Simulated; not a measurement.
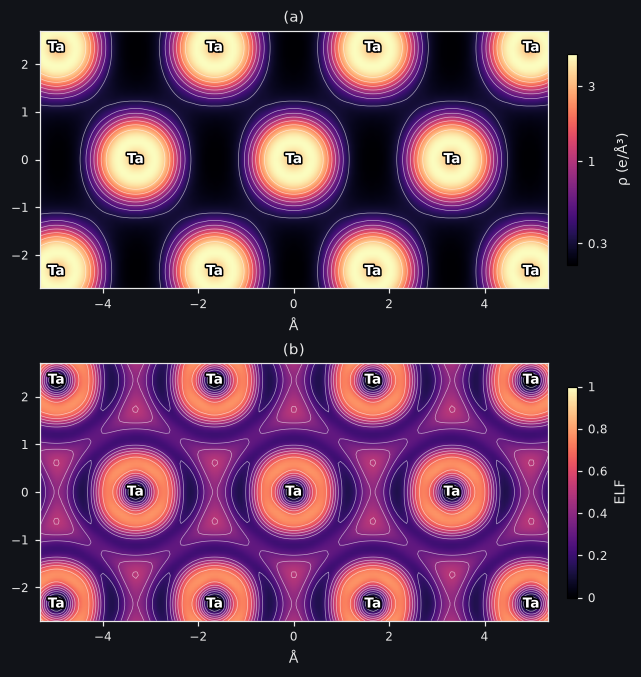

Figure 1: Ta. (a) valence charge density (pseudo); (b) ELF on the (011) plane of the conventional cell.

Space group Im-3m; a generated structure, not necessarily the stable one; computed without spin polarisation; PAW files of the earlier set (soft_1).

The calculation used DFT PBE, scalar-relativistic, plane waves, PAW.

In a PAW calculation such maps are meaningful between the atoms, not at the nuclei.

**Read the bonding off the picture.**

The section cuts through Ta sites. Ta–Ta (2.87 Å): ρ at the midpoint is about 0.3 e/Å³; the ELF is about 0.30 at the midpoint (no shared electron pair shows on this line). Between the atoms the lowest density in this plane is 0.22 e/Å³. The features right at Ta lie inside the PAW spheres, where the map follows smoothed inner orbitals and isn't to be read closely.

The PBE single point behind this took 12 s of wall time on 8 threads of Intel Xeon Platinum 8259CL (Skylake/Cascade Lake), with a peak memory of 1.9 GiB. The host was shared, and the program was a development build.
